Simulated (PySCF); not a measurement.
# C4H7Cl2Ga: what the fields show

The calculation's input:

```
{"job": {"kind": "uv", "xc": "B3LYP", "basis": "def2-SVPD", "nstates": 8, "ntriplets": 3}, "charge": 0, "multiplicity": 1}
Cl     2.978476     1.902372     0.570293
Ga     2.015112     0.034714     0.382300
Cl     2.740368    -1.502960     1.632696
C      0.396502    -0.249933    -0.894172
C     -0.551810     0.954493    -0.814552
C     -1.325208     0.207676     0.277404
C     -0.678011    -1.097284    -0.198923
H      0.711898    -0.568283    -1.892011
H     -0.122399     1.923113    -0.544058
H     -1.136517     1.068918    -1.727239
H     -0.966302     0.484643     1.274960
H     -2.411008     0.267445     0.250832
H     -0.350851    -1.797678     0.574629
H     -1.300928    -1.627708    -0.919304
```

Run with:

```sh
OMP_NUM_THREADS=1 python probes_run.py task.json out
```

Geometry: GFN2-xTB.

Theory: B3LYP/def2-SVPD, SCF density, gas phase (PySCF 2.14.0).

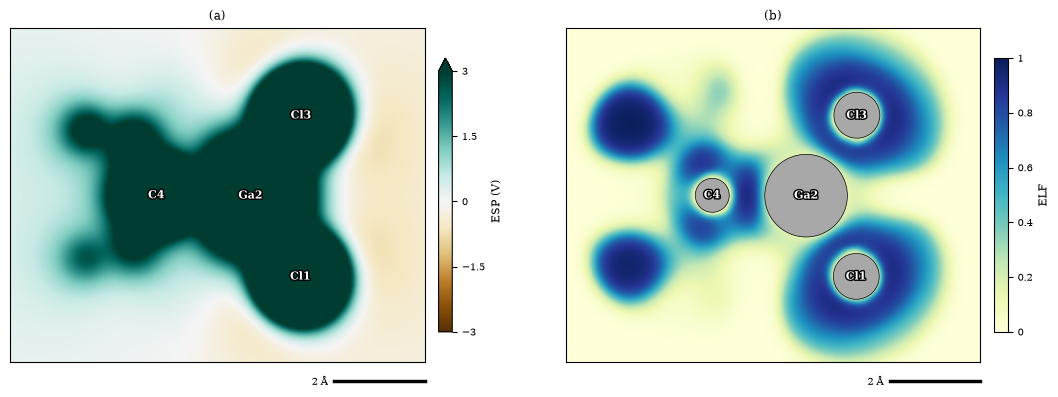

Figure 1. (a) molecular electrostatic potential; (b) ELF on the plane of atoms Cl3, Ga2 and C4. Grey discs cover the atomic cores in the ELF map.

> Describe what can be read from this map.

Atoms in the plane: Cl, Ga and C.
C–Ga (2.08 Å): the ELF peaks at about 0.90 in the valence shell of C, 0.8 Å from its nucleus, and is about 0.65 at the midpoint.
Ga–Cl (2.11 Å): the ELF peaks at about 0.85 in the valence shell of Cl, 0.8 Å from its nucleus, and is about 0.55 at the midpoint.
The ELF also peaks beside Cl1 and Cl3, away from the bonds: lone-pair regions.
In this plane, outside the dense part of the molecule, the potential is most negative (−0.7 V) near Cl1 and Cl3.

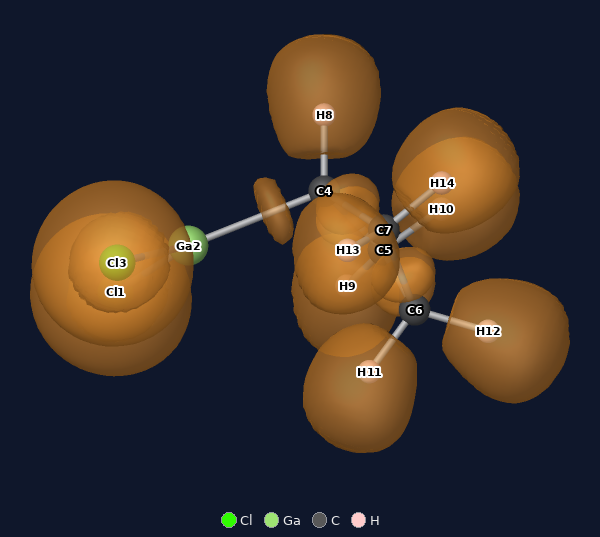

Figure 2. Isosurface of the electron localisation function at 0.8 (orange), seen from one side. Core shells and regions of very low density are left out.

> Describe the localisation domains.

At this value the surface marks out four regions between bonded C–C atoms (shared pairs), seven regions around hydrogen nuclei, one lobe of the valence shell of C pointing towards Ga (polar bonds) and two regions wrapped around Cl (the valence shell of each). Along the contacts the grid gives the following. C–C (1.53 Å): the ELF peaks at about 0.95 between the atoms; localised, covalent bonding.

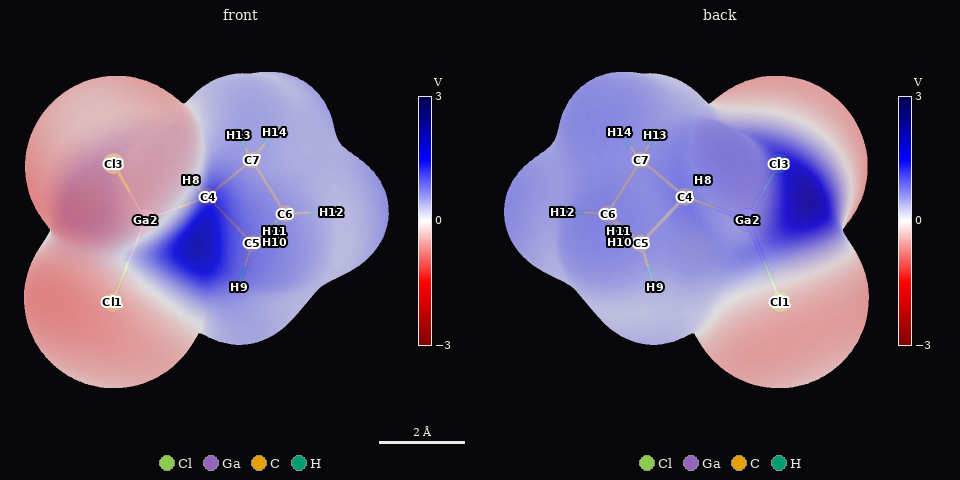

Figure 3. The electrostatic potential painted on the density surface at 0.001 e/bohr³, seen from the front and from behind; red is negative and blue positive.

> Which sites attract a positive test charge, and which a negative one?

A positive charge is drawn to the negative regions and a negative charge to the positive ones. The most negative region (about −0.7 V) lies over Cl1 and Cl3, the most positive (about +2.0 V) over Ga2.

Cost: the TDDFT B3LYP/def2-SVPD run behind this (14 atoms in its input) took 99 s on one thread of Arm Neoverse N1, with a peak memory of 0.89 GiB. The host was shared, so the time is rough.
